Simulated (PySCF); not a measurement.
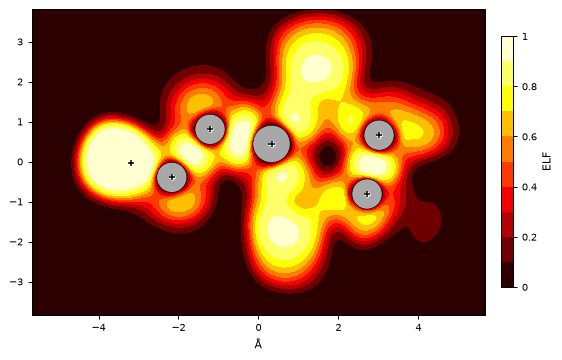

The electron localisation function on a plane through atoms (crosses mark nuclei in the plane; grey discs cover the cores).

Method: PBE0/pcSseg-1, SCF density, gas phase, non-relativistic (PySCF).

Candidates:
A. C$_{5}$H$_{10}$O$_{2}$Si (SMILES C/C=C(\C)[SiH2]OC=O)
B. C$_{5}$H$_{10}$BFS$_{2}$ (SMILES CCCB1SC[C@H](F)S1)
C. C$_{6}$H$_{9}$NOSi (SMILES C#CC(=O)N[SiH2]C1CC1)

Q: Which candidate gave the map?

A: Candidate B: C$_{5}$H$_{10}$BFS$_{2}$ on the plane of atoms C2, C3 and B4, which holds C, B and H. C–C (1.52 Å): the ELF peaks at about 0.95 between the atoms (localised, covalent bonding). C–B (1.58 Å): the ELF peaks at about 1 between the atoms; a covalent bond.

Cost: 3 timed runs behind this (PBE0/pcSseg-1 NMR shielding; inputs of 18 to 19 atoms) took 39 to 52 s of wall time each, on one thread of Arm Neoverse V1 or Arm Neoverse V2. The hosts were shared, so the times are rough.
